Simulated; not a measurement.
# Sc: one candidate structure

Where does Sc go from the start given, Se type (P3_221, No. 154)?

Program: an electronic-structure code. Level of theory: DFT PBE, scalar-relativistic, plane waves, PAW. These are calculated values, not measurements.

**1. The structure to begin with**

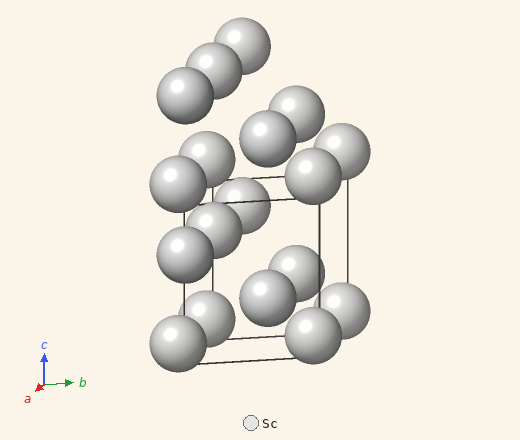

Start, viewed slightly off an axis; scandium white. 2×1×2 cells are drawn. Atoms on the faces are drawn again on the opposite ones.

As a file:

```cif
data_structure
_symmetry_space_group_name_H-M 'P3_221'
_symmetry_Int_Tables_number 154
_cell_length_a 4.2640
_cell_length_b 4.2640
_cell_length_c 4.8458
_cell_angle_alpha 90.000
_cell_angle_beta 90.000
_cell_angle_gamma 120.000
_cell_volume 76.30
loop_
_atom_site_label
_atom_site_type_symbol
_atom_site_symmetry_multiplicity
_atom_site_Wyckoff_symbol
_atom_site_fract_x
_atom_site_fract_y
_atom_site_fract_z
_atom_site_occupancy
Sc1 Sc 3 b 0.21700 0.00000 0.16667 1
```

**2. A first look at the start**

input.yaml reads:

```yaml
crystal:
  lattice:
    - [4.2639896535, 0.0, 0.0]
    - [-2.1319948268, 3.6927233614, 0.0]
    - [0.0, 0.0, 4.8458280969]
  atoms:
    - { symbol: Sc, position: [0.217, 0.0, 0.1666666667] }
    - { symbol: Sc, position: [0.0, 0.217, 0.8333333333] }
    - { symbol: Sc, position: [0.783, 0.783, 0.5] }
basis:
  ecutwfc: 420
kpoints:
  mp_grid: { grid: [6, 6, 4] }
hamiltonian:
  xc: pbe
scf:
  occupations: { method: gaussian, width: 0.1 }
  lower_state_search: "off"
output:
  forces: true
  stress: true
  eigenvalues: true
```

Log, shortened:

```text
Warning: RAYON_NUM_THREADS=1 ignored (pool sized by the plan → 1); use --threads N
[...]
Pseudopotentials: kind: paw
Pseudopotential: Sc, paw, valence charge 11, recommended cutoff 420 eV (normal), Sc.paw
Functional definition: PBE
[...]
Crystal: 3 atoms, lattice volume = 76.301 Å³
Basis set: ecut = 420 eV, 1487 PW (Γ), exchange–correlation on 60×60×72 points (8 copies of the dense FFT grid, shifted against one another)
Bands: 21, of which v1, the nominal top of the filled ones, is band 17 counted from 1 (16 counted from 0)
Symmetry: 6 space group operations
Space group: P3221 (ITA 154), of the structure as read, at distance tolerance 4.2e-5 Å
k-points: 24 of 144 (time reversal used)
[...]
SCF iter   7: F=-6402.719176 eV  HF=-6402.719176 eV  |F-HF|=2.04e-10  |Δ(HF+E_count)|=   1.89e-8  Δρ=2.95e-6  dr2=4.41e-9  ethr=3.03e-10  ⟨swp⟩=4.3  Hψ=1552  notcnv=0
[...]
SCF converged after 7 iterations
Free energy (F): -6402.719176 eV
[...]
E sigma→0 (E₀):  -6402.699633 eV
Entropy (-TS):   -0.039085 eV (-13.028 meV/atom)
Fermi energy:    8.727406 eV
[...]
--- Forces (eV/Å), atoms counted from 1 ---
  atom   1  Sc     2.64016630     0.00000000     0.00000000
  atom   2  Sc    -1.32008315     2.28645109     0.00000000
  atom   3  Sc    -1.32008315    -2.28645109    -0.00000000
[...]
--- Stress (GPa, compression-positive) ---
       -2.949754       0.000000      -0.000000
       -0.000000      -2.949754      -0.000000
       -0.000000      -0.000000       7.075434
  P = ⅓ Tr σ = 0.3920 GPa (3.920 kbar)
--- Band table (eV; the first three rows and the last of 24) ---
[... band rows left out ...]
[...]
```

Run time: 3 s. Hardware: 1 thread of an Arm CPU, shared host; peak memory 0.29 GiB.

Read-out: pressure 0.4 GPa, largest force 2.64 eV/Å, gap on this mesh none (metal). With stress or forces this large, a rough relaxation on a coarse mesh goes ahead of the careful one.

(Part 1 of 2 ends here.)
